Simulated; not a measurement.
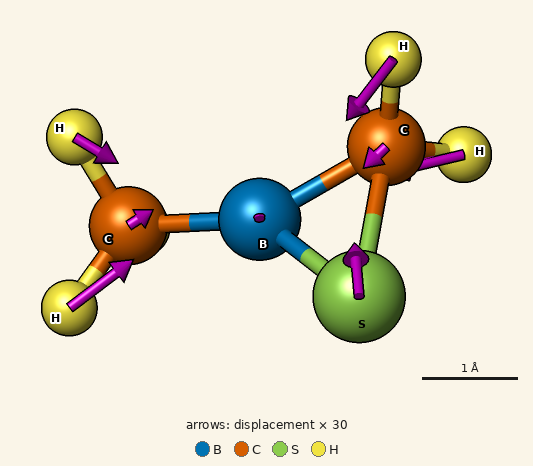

A relaxation of C₂H₅BS. The starting structure is drawn; purple arrows show the displacements, magnified 30 times. The two geometries are superimposed by the best rigid fit.

Style: ball-and-stick. Shown from a free direction.



Level of theory: RKS PBE0-D4/def2-TZVP.

Input
```yaml
crystal:
  periodic: [false, false, false]
  atoms:
    - {symbol: B, position_ang: [0.075438, -0.162901, -0.272722]}
    - {symbol: C, position_ang: [-0.397962, 1.154786, -0.929157]}
    - {symbol: C, position_ang: [0.311528, -0.945465, 1.047378]}
    - {symbol: S, position_ang: [0.200519, -0.264773, -2.034111]}
    - {symbol: H, position_ang: [-1.471207, 1.392893, -1.047377]}
    - {symbol: H, position_ang: [0.247268, 2.052018, -0.963256]}
    - {symbol: H, position_ang: [-0.639159, -1.005372, 1.620717]}
    - {symbol: H, position_ang: [1.012396, -0.376862, 1.696757]}
    - {symbol: H, position_ang: [0.707915, -1.969192, 0.907078]}
basis:
  gaussian: {orbitals: def2-TZVP}
hamiltonian: {xc: pbe0, dispersion: d4}
relax: {f_tol: 0.005, max_steps: 200}
```

Command:
```bash
dft run in.yaml --threads 2 --pin off --events-out ev --progress --plain --max-ram 4352MiB
```

Describe the change and its energy.

Answer. After 5 geometry steps the energy has fallen by 0.91 kcal/mol. Largest force component: 0.6 eV/Å at the start, 0.0035 eV/Å at the end. The largest moves after the best rigid fit, 0.030 Å, are those of H5 and H6. By element the largest moves are H 0.030 Å, S 0.025 Å, C 0.012 Å, B 0.003 Å. Among the contacts that change: C2–S4 1.896 → 1.863 Å, C2–H5 1.106 → 1.087 Å, B1–S4 1.769 → 1.751 Å, C3–H7 1.112 → 1.095 Å.

A run of the PBE0-D4/def2-TZVP calculation behind this (9 atoms in its input) took 33 s (wall time) on 2 threads of Intel Xeon Platinum 8259CL. The host was shared with other jobs. The program was a development build.
